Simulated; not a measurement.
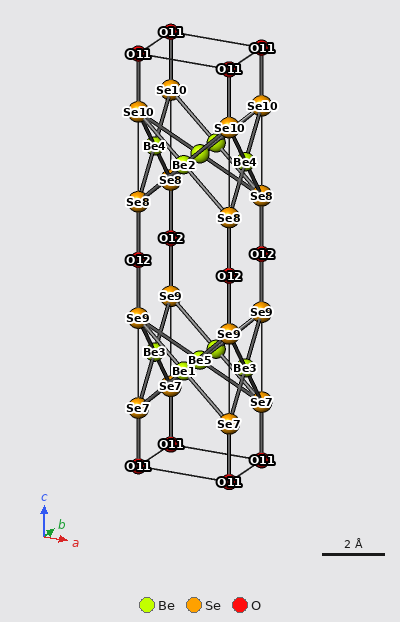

The structure (ball-and-stick view of the cell of the calculation, seen slightly off an axis; atoms are numbered from 1 in the order of the input).

**Single-point calculation of Be3Se2O**

- system: Be3Se2O (P6/mmm, 12 atoms in the cell)
- method: DFT PBE, scalar-relativistic, plane waves, PAW, no spin polarisation

The structure was made by a generator, so it may or may not be a known phase. Figures and captions count atoms from 1; the log counts them from 0 in places.

**Input**
```yaml
crystal:
  lattice:
    - [4.1577378541, 0.0, 0.0]
    - [-2.0788689271, 3.6007066039, 0.0]
    - [0.0, 0.0, 13.64097116]
  atoms:
    - { symbol: Be, position: [0.5, 0.0, 0.25] }
    - { symbol: Be, position: [0.5, 0.0, 0.75] }
    - { symbol: Be, position: [0.0, 0.5, 0.25] }
    - { symbol: Be, position: [0.0, 0.5, 0.75] }
    - { symbol: Be, position: [0.5, 0.5, 0.25] }
    - { symbol: Be, position: [0.5, 0.5, 0.75] }
    - { symbol: Se, position: [0.0, 0.0, 0.1409629418] }
    - { symbol: Se, position: [0.0, 0.0, 0.6409629418] }
    - { symbol: Se, position: [0.0, 0.0, 0.3590370582] }
    - { symbol: Se, position: [0.0, 0.0, 0.8590370582] }
    - { symbol: O, position: [0.0, 0.0, 0.0] }
    - { symbol: O, position: [0.0, 0.0, 0.5] }
basis:
  ecutwfc: 420
kpoints:
  mp_grid: { grid: [6, 6, 2] }
hamiltonian:
  xc: pbe
scf:
  occupations: { method: gaussian, width: 0.2 }
  lower_state_search: "off"
output:
  forces: true
  stress: true
  eigenvalues: true
```

Command:
```bash
dft run input.yaml --threads 1 --pin off --max-ram 2560MiB --backend cpu --events-out ev --progress --plain --runs-dir out
```

**What the program printed**
```
Engine: dft, x86_64-unknown-linux-gnu
Pseudopotentials: kind: paw
Pseudopotential: Be, paw, valence charge 2, recommended cutoff 420 eV (normal), Be.paw
Pseudopotential: Se, paw, valence charge 16, recommended cutoff 420 eV (normal), Se.paw
Pseudopotential: O, paw, valence charge 6, recommended cutoff 420 eV (normal), O.paw
Functional definition: PBE
  parameter kappa = 0.804
  parameter beta = 0.06672455060314922
  exchange = pbe_x(kappa = kappa, mu = beta*pi^2/3)
  correlation = pbe_c(beta = beta)
Crystal: 12 atoms, lattice volume = 204.216 Å³
Basis set: ecut = 420 eV, 3915 PW (Γ), exchange–correlation on 60×60×192 points (8 copies of the dense FFT grid, shifted against one another)
Bands: 56, of which v1, the nominal top of the filled ones, is band 44 counted from 1 (43 counted from 0)
Symmetry: 48 space group operations
Space group: P6/mmm (ITA 191), of the structure as read, at distance tolerance 5.9e-5 Å
k-points: 14 of 72
Non-local potential: Be, projectors of the file, l = 0: 2, l = 1: 2, l = 2: 1
Non-local potential: Se, projectors of the file, l = 0: 2, l = 1: 2, l = 2: 3, l = 3: 1
Non-local potential: O, projectors of the file, l = 0: 2, l = 1: 2, l = 2: 1
PAW form: soft (Blöchl's): semilocal exchange-correlation on the pseudo side does not see the compensation charge
PAW one-centre angular grid: Be, 110 points (default); XC on 64 Gauss nodes
PAW one-centre angular grid: Se, 590 points (default); XC on 64 Gauss nodes
PAW one-centre angular grid: O, 110 points (default); XC on 64 Gauss nodes
Initial density: superposition of atomic densities (neutral atoms: chi_scale 0, normalization atom), corrected by the library's trained network
Initial wavefunctions: pseudopotential atomic-orbital guess
Functional: x = pbe(κ = 0.804, μ = 0.2195149727645171), c = pbe(β = 0.06672455060314922)
SCF iter   1: F=—  HF=-23561.767948 eV  |F-HF|=—  |Δ(HF+E_count)|=         —  Δρ=1.22e-2  dr2=6.55e-1  ethr=1.77e-3  ⟨swp⟩=8.9  Hψ=3600  notcnv=0
preconditioner: auto → LDOS  [metal: Δε(μ)=0.045 eV  Ē_g=10.262 eV  σ=0.200 eV  W_gap=0.13  n_scr=52 (ndim 8)  ℏωp=18.0 eV  f_vac=0.170  D(μ)=3.17/eV (n_scr^D=6)  β→1.0]
SCF iter   2: F=—  HF=-23561.636341 eV  |F-HF|=—  |Δ(HF+E_count)|=   1.32e-1  Δρ=5.85e-3  dr2=5.24e-2  ethr=7.45e-4  ⟨swp⟩=2.0  Hψ=1147  notcnv=0  defer=47
SCF iter   3: F=—  HF=-23561.631888 eV  |F-HF|=—  |Δ(HF+E_count)|=   4.45e-3  Δρ=3.02e-3  dr2=1.55e-2  ethr=5.96e-5  ⟨swp⟩=2.0  Hψ=1083  notcnv=0  defer=47
SCF iter   4: F=—  HF=-23561.628988 eV  |F-HF|=—  |Δ(HF+E_count)|=   2.90e-3  Δρ=7.82e-4  dr2=1.84e-3  ethr=1.76e-5  ⟨swp⟩=2.0  Hψ=1040  notcnv=0  defer=47
SCF iter   5: F=—  HF=-23561.628722 eV  |F-HF|=—  |Δ(HF+E_count)|=   2.66e-4  Δρ=1.46e-4  dr2=4.34e-5  ethr=2.09e-6  ⟨swp⟩=2.0  Hψ=913  notcnv=0  defer=47
SCF iter   6: F=—  HF=-23561.628707 eV  |F-HF|=—  |Δ(HF+E_count)|=   1.58e-5  Δρ=2.25e-5  dr2=8.58e-7  ethr=4.93e-8  ⟨swp⟩=2.0  Hψ=1126  notcnv=0  defer=41
SCF iter   7: F=-23561.628707 eV  HF=-23561.628707 eV  |F-HF|=6.72e-9  |Δ(HF+E_count)|=   1.89e-7  Δρ=3.37e-6  dr2=9.58e-9  ethr=1.14e-10  ⟨swp⟩=10.9  Hψ=3836  notcnv=0
SCF 1 converged in 7 iterations: F = -23561.628707 eV  dr2 = 9.58e-9
  greatest PAW one-centre occupation: 1.000 electrons in one spin orbital (limit 2), on the Se atom at site 9 (counted from 0), in its partial waves of l = 2
SCF converged after 7 iterations
Free energy (F): -23561.628707 eV
Harris-Foulkes:  -23561.628707 eV  (|F-HF|=6.72e-9)
Internal energy: -23561.566519 eV  (E = F + TS)
E sigma→0 (E₀):  -23561.597613 eV
Entropy (-TS):   -0.062188 eV (-5.182 meV/atom)
Fermi energy:    5.460423 eV
--- Per-component energies (eV) ---
  E_band       = -1798.101487
  E_kinetic    = 929.579920
  E_local      = -12621.202289  (includes V_loc(G=0)·N_el)
  E_nonlocal   = -2247.152202
  E_hartree    = 6025.913431
  E_xc         = -675.379028
  E_vxc        = -695.652374  (∫ρ·V_xc dr)
  E_paw        = -8324.103531  (= ΣΔE_a)
  E_vpaw       = 784.493087  (= ΣTr[D̂ρ^β])
  E_aug_tail   = 0.002641  (compensation charges beyond the density's cutoff)
  E_ewald      = -6649.225461
  E_smearing   = -0.062188  (= −TS)
  E_closure    = -0.000000  (closes the sum)
  Σ components = -23561.628707   (vs F -23561.628707, Δ=0.00e0)
--- Forces (eV/Å), atoms counted from 1 ---
  atom   1  Be     0.00000000     0.00000000     0.00000000
  atom   2  Be     0.00000000     0.00000000     0.00000000
  atom   3  Be     0.00000000     0.00000000     0.00000000
  atom   4  Be     0.00000000     0.00000000     0.00000000
  atom   5  Be     0.00000000     0.00000000     0.00000000
  atom   6  Be     0.00000000     0.00000000     0.00000000
  atom   7  Se     0.00000000     0.00000000    -0.00383583
  atom   8  Se     0.00000000     0.00000000    -0.00383583
  atom   9  Se     0.00000000     0.00000000     0.00383583
  atom  10  Se     0.00000000     0.00000000     0.00383583
  atom  11  O      0.00000000     0.00000000     0.00000000
  atom  12  O      0.00000000    -0.00000000     0.00000000
  max |Σ_I F_I| component: 3.45e-26 eV/Å
--- Stress (GPa, compression-positive) ---
        0.495122      -0.000000       0.000000
       -0.000000       0.495122       0.000000
        0.000000       0.000000      -1.331468
  P = ⅓ Tr σ = -0.1137 GPa (-1.137 kbar)
--- Band table (eV; the first three rows and the last of 14) ---
  k-point 0: bands = ["-43.5777", "-43.5772", "-43.5704", "-43.5699", "-43.5172", "-43.5172", "-43.5171", "-43.5171", "-43.5152", "-43.5152", "-43.5151", "-43.5151", "-43.3638", "-43.3638", "-43.3638", "-43.3638", "-43.3636", "-43.3636", "-43.3636", "-43.3636", "-13.3264", "-13.2848", "-9.6928", "-8.5876", "-8.5819", "-6.8488", "-2.9912", "-0.6047", "0.7442", "0.8548", "0.8548", "1.2030", "1.2030", "2.0514", "2.0514", "3.2535", "3.2543", "3.2706", "3.4533", "3.4533", "3.6550", "3.6550", "4.4985", "5.1533", "5.1533", "5.4848", "6.6007", "7.0349", "7.3244", "9.0297", "9.0297", "9.0654", "9.0654", "9.3754", "9.3754", "10.0432"]
  k-point 1: bands = ["-43.5774", "-43.5774", "-43.5701", "-43.5701", "-43.5172", "-43.5172", "-43.5172", "-43.5172", "-43.5152", "-43.5152", "-43.5152", "-43.5152", "-43.3638", "-43.3638", "-43.3638", "-43.3638", "-43.3636", "-43.3636", "-43.3636", "-43.3636", "-13.3060", "-13.3060", "-9.3938", "-9.3938", "-7.5072", "-7.5072", "-2.0457", "-2.0457", "0.9895", "0.9895", "0.9895", "0.9895", "2.3122", "2.3122", "2.5628", "2.5628", "2.5628", "2.5628", "3.2539", "3.2539", "4.6137", "4.6137", "4.6137", "4.6137", "4.7230", "4.7230", "6.8537", "6.8537", "8.8185", "8.8185", "9.0472", "9.0472", "9.0472", "9.0472", "9.7861", "9.7861"]
  k-point 2: bands = ["-43.5777", "-43.5772", "-43.5704", "-43.5699", "-43.5173", "-43.5172", "-43.5171", "-43.5171", "-43.5153", "-43.5152", "-43.5151", "-43.5151", "-43.3638", "-43.3638", "-43.3638", "-43.3638", "-43.3636", "-43.3636", "-43.3636", "-43.3636", "-13.3126", "-13.2725", "-9.6129", "-8.5167", "-8.4919", "-6.7586", "-2.9383", "-0.5500", "-0.2820", "0.1373", "0.7742", "1.1188", "1.2333", "1.5755", "1.9665", "2.7420", "2.9028", "2.9196", "3.2042", "3.4321", "3.4631", "4.2209", "4.2802", "5.0045", "5.5401", "6.1182", "6.9181", "7.9243", "8.1069", "8.9747", "9.3280", "9.4201", "9.4282", "9.5619", "10.0928", "10.1117"]
  k-point 13: bands = ["-43.5774", "-43.5774", "-43.5700", "-43.5700", "-43.5172", "-43.5172", "-43.5172", "-43.5172", "-43.5152", "-43.5152", "-43.5152", "-43.5152", "-43.3637", "-43.3637", "-43.3637", "-43.3637", "-43.3635", "-43.3635", "-43.3635", "-43.3635", "-13.2468", "-13.2468", "-9.0048", "-9.0048", "-7.0828", "-7.0828", "-1.5733", "-1.5733", "-1.2146", "-1.2146", "-1.2146", "-1.2146", "1.0966", "1.0966", "1.0966", "1.0966", "3.2083", "3.2083", "3.2083", "3.2083", "3.7094", "3.7094", "5.3263", "5.3263", "5.3263", "5.3263", "9.1089", "9.1089", "9.5198", "9.5198", "9.5198", "9.5198", "10.8035", "10.8035", "10.8035", "10.8035"]
```

**Summary**

| quantity | value |
| --- | --- |
| outcome | converged |
| space group (tolerance 0.01 Å) | P6/mmm (191) |
| electrons treated | 88 |
| free energy | −23561.6287 eV |
| Fermi energy | 5.460 eV |
| gap on the k-point mesh | none (metallic) |
| pressure | −0.11 GPa |
| largest force (length of the vector) | 0.004 eV/Å |
| hardware | 1 thread of Intel Xeon @ 2.70GHz, 189 GiB of memory available, shared host |
| wall time | 11 s |
| peak memory | 0.51 GiB |
